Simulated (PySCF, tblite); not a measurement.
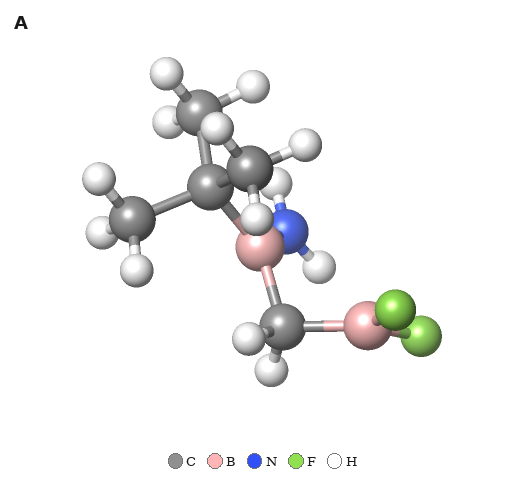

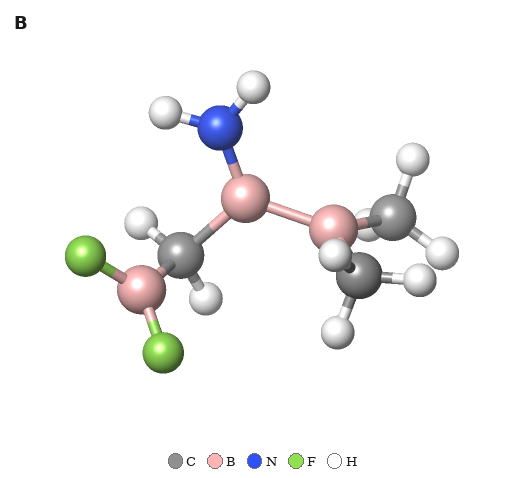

Two related species, optimised with GFN2-xTB; properties computed with PySCF 2.14.0. Both: charge 0, singlet.

**What are A and B?**

A is C5H13B2F2N (CC(C)(C)B(N)CB(F)F), B is C3H10B3F2N (CB(C)B(N)CB(F)F).

Compare them. With PBE0/pcSseg-1: dipole moment (D), HOMO–LUMO gap (eV), HOMO energy (Kohn–Sham orbital) (eV), shielding of N (ppm), Hirshfeld charge of N (e), IAO charge of N (e). With GFN2-xTB: mean N–B length (Å), mean N–H length (Å).

| quantity | A | B |
| --- | --- | --- |
| dipole moment (D) | 2.41 | 2.61 |
| HOMO–LUMO gap (eV) | 8.15 | 6.80 |
| HOMO energy (Kohn–Sham orbital) (eV) | −8.01 | −7.48 |
| shielding of N (ppm) | 159.6 | 154.4 |
| Hirshfeld charge of N (e) | −0.23 | −0.23 |
| IAO charge of N (e) | −0.52 | −0.51 |
| mean N–B length (Å) | 1.379 | 1.385 |
| mean N–H length (Å) | 1.006 | 1.007 |

Each is one conformer, and GFN2-xTB frequency runs at these geometries show minima.

The geometry is semi-empirical. Around B such bond lengths and angles can be off by a tenth of an ångström or more and by several degrees, and values that hang on the shape move with them.

Wall times with 19 to 23 atoms in the input: PBE0/pcSseg-1 NMR shielding in PySCF (2 runs), 38 to 59 s each. They ran on one thread of Arm Neoverse V1. The times give a sense of scale. The hosts were shared with other jobs, which can slow a run.
